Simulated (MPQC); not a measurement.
# One shape, several levels: BClO (boron chloride oxide)

We compute a comparison of 6 runs (HF/3-21G, HF/def2-SVP, B3LYP/3-21G, B3LYP/6-31G*, PBE0/def2-SVP, MP2/def2-TZVP) of BClO (boron chloride oxide). 

Program for the calculation: MPQC 2.3.1.

1 further run of the same task is left out (set aside as unsound or not needed).

**1. The molecule**

BClO: 3 atoms, total charge 0, spin state singlet. SMILES: `O=BCl`. The coordinates come from a GFN2-xTB relaxation.

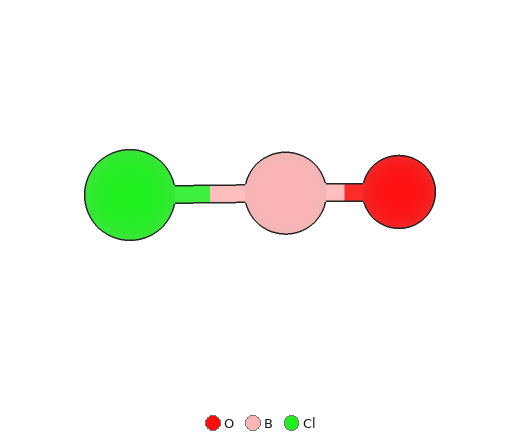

The structure, seen from a chosen angle (oxygen red, boron pink, chlorine green).

**2. Energy and forces at HF/3-21G (run 1)**

Contents of input.in:

```
% emacs should use -*- KeyVal -*- mode
molecule<Molecule>: (
    symmetry = c1
    unit = angstrom
    { atoms geometry } = {
        O  [ 1.019560       0.606200       0.626990 ]
        B  [ 0.113080       0.066620       0.069470 ]
        Cl [ -1.132640      -0.672810      -0.696460 ]
    }
)
basis<GaussianBasisSet>: (
    name = "3-21G"
    molecule = $:molecule
    basisdir = "."
    puream = yes
)
mpqc: (
    checkpoint = no
    savestate = no
    restart = no
    do_energy = yes
    do_gradient = yes
    optimize = no
    mole<CLHF>: (
        molecule = $:molecule
        basis = $:basis
        total_charge = 0
        memory = 1000000000
        print_evals = yes
        print_npa = yes
        maxiter = 120
        value_accuracy = 1e-08
        guess_wavefunction<ExtendedHuckelWfn>: (
            molecule = $:molecule
            total_charge = 0
            multiplicity = 1
            basis<GaussianBasisSet>: (
                name = "STO-3G"
                molecule = $:molecule
            )
        )
    )
)
```

The basis set 3-21G is read from a file made from the Basis Set Exchange's data (not shown).

Run with:

```bash
$ mpqc -o input.out input.in
```

Output:

```text
MPQC: Massively Parallel Quantum Chemistry
[...]
  CLSCF::init: total charge = 0
[...]
  nbasis = 31
[...]
  iter     1 energy = -554.7195333885 delta = 2.90386e-01
[...]
  LUMO is    16   A =   0.172355
  total scf energy = -556.3565496946
[...]
Value of the MolecularEnergy: -556.3565496946
  Gradient of the MolecularEnergy:
      1   -0.0260106565
      2   -0.0154154729
      3   -0.0159899343
      4   -0.0099574606
      5   -0.0059833301
      6   -0.0061305788
      7    0.0359681171
      8    0.0213988030
      9    0.0221205130
  Function Parameters:
    value_accuracy    = 4.230913e-09 (1.000000e-08) (computed)
[...]
      symmetry = c1
[...]
```

It took 0.28 s on 1 thread of Arm Neoverse V1, shared host.

**3. Energy and gradient at HF/def2-SVP (run 2)**

Contents of run.in:

```
molecule<Molecule>: (
    symmetry = c1
    unit = angstrom
    { atoms geometry } = {
        O  [ 1.019560     0.606200     0.626990 ]
        B  [ 0.113080     0.066620     0.069470 ]
        Cl [ -1.132640    -0.672810    -0.696460 ]
    }
)
basis<GaussianBasisSet>: (
    name = "def2-SVP"
    molecule = $:molecule
    basisdir = "."
    puream = yes
)
mpqc: (
    checkpoint = no
    savestate = no
    restart = no
    do_energy = yes
    do_gradient = yes
    optimize = no
    mole<CLHF>: (
        molecule = $:molecule
        basis = $:basis
        total_charge = 0
        memory = 1000000000
        print_evals = yes
        print_npa = yes
        maxiter = 120
        value_accuracy = 1e-08
        guess_wavefunction<CLHF>: (
            molecule = $:molecule
            total_charge = 0
            memory = 1000000000
            value_accuracy = 1e-3
            basis<GaussianBasisSet>: (
                name = "STO-3G"
                molecule = $:molecule
            )
        )
    )
)
```

The basis set def2-SVP is read from a file made from the Basis Set Exchange's data (not shown).

Run with:

```bash
$ mpqc run.in > run.out
```

Output:

```text
MPQC: Massively Parallel Quantum Chemistry
[...]
      CLSCF::init: total charge = 0
[...]
      nbasis = 19
[...]
      iter     1 energy = -552.4455329294 delta = 5.40719e-01
[...]
  LUMO is    16   A =   0.148832
  total scf energy = -558.9038815625
[...]
Value of the MolecularEnergy: -558.9038815625
  Gradient of the MolecularEnergy:
      1    0.0125292339
      2    0.0075213389
      3    0.0077131292
      4   -0.0424455847
      5   -0.0253250718
      6   -0.0261123919
      7    0.0299163508
      8    0.0178037329
      9    0.0183992626
  Function Parameters:
    value_accuracy    = 2.415931e-09 (1.000000e-08) (computed)
[...]
      symmetry = c1
[...]
```

Wall time 0.91 s (1 thread of Arm Neoverse V1, shared host).

Runs 3 to 5 aren't shown in full; the table further down has their settings and results.

**4. Energy and forces at MP2/def2-TZVP (run 6)**

Contents of job.in:

```
% emacs should use -*- KeyVal -*- mode
molecule<Molecule>: (
   symmetry = c1
   unit = bohr
   { atoms geometry } = {
      O  [ 1.92668917     1.14555198     1.18483938 ]
      B  [ 0.21369023     0.12589355     0.13127927 ]
      Cl [ -2.14037940    -1.27142663    -1.31611866 ]
   }
)
basis<GaussianBasisSet>: (
   name = "def2-TZVP"
   molecule = $:molecule
   basisdir = "."
   puream = yes
)
mpqc: (
   checkpoint = no
   savestate = no
   restart = no
   do_energy = yes
   do_gradient = yes
   optimize = no
   mole<MBPT2>: (
      molecule = $:molecule
      basis = $:basis
      memory = 1000000000
      method = mp
      nfzc = 7
      reference<CLHF>: (
         molecule = $:molecule
         basis = $:basis
         total_charge = 0
         memory = 1000000000
         print_evals = yes
         maxiter = 120
         value_accuracy = 1e-08
         guess_wavefunction<CLHF>: (
            molecule = $:molecule
            total_charge = 0
            memory = 1000000000
            value_accuracy = 1e-3
            basis<GaussianBasisSet>: (
               name = "STO-3G"
               molecule = $:molecule
            )
         )
      )
   )
)
```

The basis set def2-TZVP is read from a file made from the Basis Set Exchange's data (not shown).

Run with:

```bash
$ mpqc job.in > job.out
```

Output:

```text
MPQC: Massively Parallel Quantum Chemistry
[...]
      CLSCF::init: total charge = 0
[...]
      nbasis = 19
[...]
      iter     1 energy = -552.4455328905 delta = 5.40719e-01
[...]
  LUMO is    16   A =   0.096511
  total scf energy = -559.1804624950
[...]
  MP2 correlation energy [au]:         -0.503692949593
  MP2 energy [au]:                   -559.684155444554
[...]
Value of the MolecularEnergy: -559.6841554446
  Gradient of the MolecularEnergy:
      1   -0.0337464945
      2   -0.0200307920
      3   -0.0207489691
      4    0.0085674947
      5    0.0050438535
      6    0.0052630082
      7    0.0251789997
      8    0.0149869385
      9    0.0154859610
[...]
        symmetry = c1
[...]
```

It took 42 s on 1 thread of Arm Neoverse V1, shared host; peak memory 0.5 GiB.

**5. All runs side by side**

| run | level | starting guess | integration grid | energy (Eh) | HOMO energy (eV) | LUMO energy (eV) | HOMO–LUMO gap (eV) | wall time |
| --- | --- | --- | --- | --- | --- | --- | --- | --- |
| 1 | HF/3-21G | huckel STO-3G | – | -556.356550 | -13.61 | 4.69 | 18.30 | 0.28 s |
| 2 | HF/def2-SVP | STO-3G | – | -558.903882 | -13.49 | 4.05 | 17.54 | 0.91 s |
| 3 | B3LYP/3-21G | huckel STO-3G | xfine | -557.585443 | -9.65 | 0.60 | 10.26 | 3.6 s |
| 4 | B3LYP/6-31G* (spherical functions) | STO-3G | xfine | -560.341536 | -9.44 | 0.87 | 10.30 | 9.3 s |
| 5 | PBE0/def2-SVP | STO-3G | xfine | -559.864089 | -9.80 | 0.81 | 10.61 | 9.6 s |
| 6 | MP2/def2-TZVP | STO-3G | – | -559.684155 | -13.55 | 2.63 | 16.18 | 42 s |

**6. Results**

| quantity | value |
| --- | --- |
| run 6: total energy | -559.68416 Eh |
| run 6: HOMO energy (Hartree–Fock orbitals) | -13.55 eV |
| run 6: LUMO energy (Hartree–Fock orbitals) | 2.63 eV |
| run 6: HOMO–LUMO gap (Hartree–Fock orbitals) | 16.18 eV |
| run 6: correlation energy (7 core orbitals frozen) | -503.7 mEh |
| run 6: largest force on an atom | 2.283 eV/Å |

**Reading.** Over runs 1, 2, 3, 4, 5 the HOMO–LUMO gap runs from 10.26 eV (B3LYP/3-21G) to 18.30 eV (HF/3-21G). Exact exchange widens orbital gaps. Totals of different functionals can't be ranked against each other. All runs together took 66 s, the longest 42 s.
